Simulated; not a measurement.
# Hf2TaN3: one candidate of a structure search

Aim: relax a trial structure of Hf2TaN3 and see where it ends.

Method: DFT PBE, scalar-relativistic, plane waves, PAW.

**1. The structure to begin with**

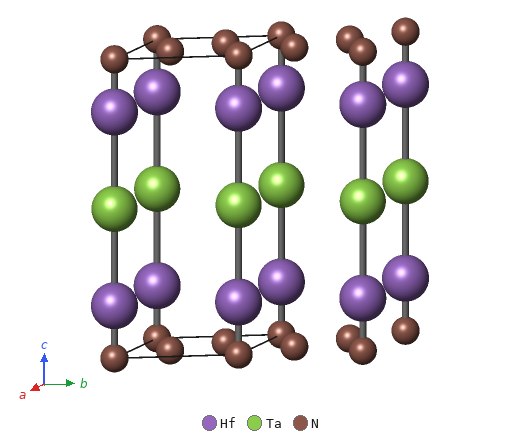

The starting structure, seen slightly off an axis (hafnium purple, tantalum green, nitrogen brown). 1×2×1 cells are drawn. Atoms on the faces are drawn again on the opposite ones.

Structure file:

```
CELL_PARAMETERS angstrom
3.61946 0.00000 0.00000
-1.80973 3.13455 0.00000
0.00000 0.00000 8.70365
ATOMIC_POSITIONS crystal
Hf 0.00000 0.00000 0.17592
Hf 0.00000 0.00000 0.82408
Ta 0.00000 0.00000 0.50000
N 0.33333 0.66667 0.00000
N 0.66667 0.33333 0.00000
N 0.00000 0.00000 0.00000
```

The cell is invented: random cell by space group and Wyckoff sites (P6/mmm, No. 191). The dimensions are guesses.

**2. The guess as it stands, on a coarse mesh**

input.yaml reads:

```yaml
crystal:
  lattice:
    - [3.61946263, 0.0, 0.0]
    - [-1.80973132, 3.13454659, 0.0]
    - [0.0, 0.0, 8.7036457]
  atoms:
    - { symbol: Hf, position: [0.0, 0.0, 0.17592122] }
    - { symbol: Hf, position: [0.0, 0.0, 0.82407878] }
    - { symbol: Ta, position: [0.0, 0.0, 0.5] }
    - { symbol: "N", position: [0.33333333, 0.66666667, 0.0] }
    - { symbol: "N", position: [0.66666667, 0.33333333, 0.0] }
    - { symbol: "N", position: [0.0, 0.0, 0.0] }
basis:
  ecutwfc: 420
kpoints:
  mp_grid: { grid: [6, 6, 2] }
hamiltonian:
  xc: pbe
scf:
  occupations: { method: gaussian, width: 0.1 }
  lower_state_search: "off"
output:
  forces: true
  stress: true
  eigenvalues: true
```

Started as:

```console
> dft run input.yaml --threads 1 --pin off --max-ram 2560MiB --backend cpu --events-out ev --progress --plain --runs-dir out
```

The log of the run, shortened:

```text
Warning: RAYON_NUM_THREADS=1 ignored (pool sized by the plan → 1); use --threads N
[...]
Pseudopotentials: kind: paw
Pseudopotential: Hf, paw, valence charge 26, recommended cutoff 420 eV (normal), Hf.paw
Pseudopotential: Ta, paw, valence charge 13, recommended cutoff 420 eV (normal), Ta.paw
Pseudopotential: N, paw, valence charge 5, recommended cutoff 420 eV (normal), N.paw
Functional definition: PBE
[...]
Crystal: 6 atoms, lattice volume = 98.746 Å³
Basis set: ecut = 420 eV, 1913 PW (Γ), exchange–correlation on 50×50×120 points (8 copies of the dense FFT grid, shifted against one another)
Bands: 48, of which v1, the nominal top of the filled ones, is band 40 counted from 1 (39 counted from 0)
Symmetry: 24 space group operations
[...]
SCF converged after 11 iterations
Free energy (F): -42508.169903 eV
[...]
E sigma→0 (E₀):  -42508.156749 eV
Entropy (-TS):   -0.026309 eV (-4.385 meV/atom)
Fermi energy:    14.262295 eV
[...]
--- Forces (eV/Å), atoms counted from 1 ---
  atom   1  Hf     0.00000000    -0.00000000    22.13759918
  atom   2  Hf     0.00000000     0.00000000   -22.13759918
  atom   3  Ta    -0.00000000    -0.00000000     0.00000000
  atom   4  N     -0.00000000    -0.00000000     0.00000000
  atom   5  N     -0.00000000     0.00000000     0.00000000
  atom   6  N     -0.00000000    -0.00000000     0.00000000
[...]
--- Stress (GPa, compression-positive) ---
        2.541906       0.000000       0.000000
        0.000000       2.541906      -0.000000
        0.000000      -0.000000     109.967881
  P = ⅓ Tr σ = 38.3506 GPa (383.506 kbar)
--- Band table (eV; the first three rows and the last of 14) ---
[...]
```

It took 2.9 s on 1 thread of Intel Xeon 6975P-C (Granite Rapids), shared host; peak memory 0.42 GiB.

The probe gives pressure 38.4 GPa, largest force 22.14 eV/Å, gap on this mesh none (metal). A guess like this is first relaxed loosely on the coarse mesh.

**3. Spin check on a coarse mesh**

Changes to input.yaml since step 2:

```diff
@@ -8,3 +8,3 @@
     - { symbol: Hf, position: [0.0, 0.0, 0.82407878] }
-    - { symbol: Ta, position: [0.0, 0.0, 0.5] }
+    - { symbol: Ta, position: [0.0, 0.0, 0.5], spin: 1.0 }
     - { symbol: "N", position: [0.33333333, 0.66666667, 0.0] }
@@ -25 +25,4 @@
   eigenvalues: true
+  populations: true
+magnetization:
+  spin_polarized: true
```

Started as:

```console
> dft run input.yaml --threads 1 --pin off --max-ram 2560MiB --backend cpu --events-out ev --progress --plain --runs-dir out
```

The log of the run, shortened:

```text
[...]
SCF converged after 23 iterations
Magnetization: -0.0000 μB (40.0000 up, 40.0000 down)
Absolute magnetization: 0.0000 μB (∫|ρ↑−ρ↓|, with the PAW one-centre terms)
Spin contamination: 0.0000 ħ² per cell (⟨S²⟩ above its minimum at these occupations)
[...]
        0.000000       0.000000     109.966908
  P = ⅓ Tr σ = 38.3505 GPa (383.505 kbar)
--- Band table (eV; the first three rows and the last of 28) ---
[...]
--- Löwdin populations: 6 sites ---
  site symbol       q [e]    m [muB]
     0     Hf     25.3961     0.0000
     1     Hf     25.3961     0.0000
     2     Ta     12.8224    -0.0000
     3      N      5.4835    -0.0000
     4      N      5.4835    -0.0000
     5      N      4.9655     0.0000
  spilling = 0.005662 (of n_electrons = 80.000000)
```

Run time: 9.9 s. Hardware: 1 thread of Intel Xeon 6975P-C (Granite Rapids), shared host; peak memory 0.48 GiB.

Per atom:

| atom | Löwdin electrons |
| --- | --- |
| Hf1 | 25.40 |
| Hf2 | 25.40 |
| Ta3 | 12.82 |
| N4 | 5.48 |
| N5 | 5.48 |
| N6 | 4.97 |

The Löwdin counts miss 0.45 of the 80 electrons, which the atomic orbitals do not span, so they are no charges.

The same cell is solved with trial moments on Ta. The largest site moment that stays is 0.00 μB and the cell's total 0.00 μB. The workflow keeps spin only above 0.25 μB on a site, so the next run goes without spin.

[end of part 1 of 4]
